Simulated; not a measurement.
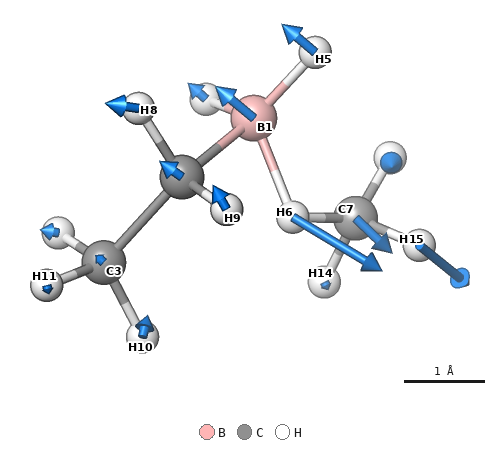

A relaxation of C$_{3}$H$_{11}$B (started from a transition state, displaced along its imaginary mode). The starting structure is drawn; blue arrows show the displacements, at their true length. The two geometries are superimposed by the best rigid fit.

A ball-and-stick model, seen at a tilt.

Method: RKS PBE0-D4/def2-TZVP. Set-up: force threshold 0.005 eV/Å; at most 200 steps.

Which element moves most?

Hydrogen: up to 1.34 Å, against 0.65 Å for boron.

Describe the change and its energy.

Over 42 accepted moves (57 points after the start) the energy falls by 0.834 eV. Largest force component: 2.2 eV/Å at the start, 0.0038 eV/Å at the end. The line search rejected the trial steps at points 6, 13, 18, 20, 21, 28, 30, 31 and more of the run. The forces were under the threshold at step 42, but the run went on from there. The atom that moves furthest after the best rigid fit is an H atom (1.34 Å). Largest moves by element: H 1.34 Å, B 0.65 Å, C 0.65 Å. Near-neighbour distances that change, for instance: B–H 1.336 → 3.148 Å, B–C 1.919 → 3.194 Å, B–C 1.602 → 1.549 Å, C–H 1.087 → 1.109 Å. Bonds break, among them: B–H (1.34 → 3.15 Å). Bond angles that change, for instance: H–C–H 134.5° → 109.8°, H–C–H 95.8° → 109.3°, H–C–H 98.9° → 109.8°.

The PBE0-D4/def2-TZVP run behind this (15 atoms in its input) needed 2.3 min of wall time on 4 threads of Arm Neoverse V1. The command was `dft run in.yaml --threads 4 --pin off --events-out ev --progress --plain --max-ram 9574MiB`. The host was shared, and the program was a development build.
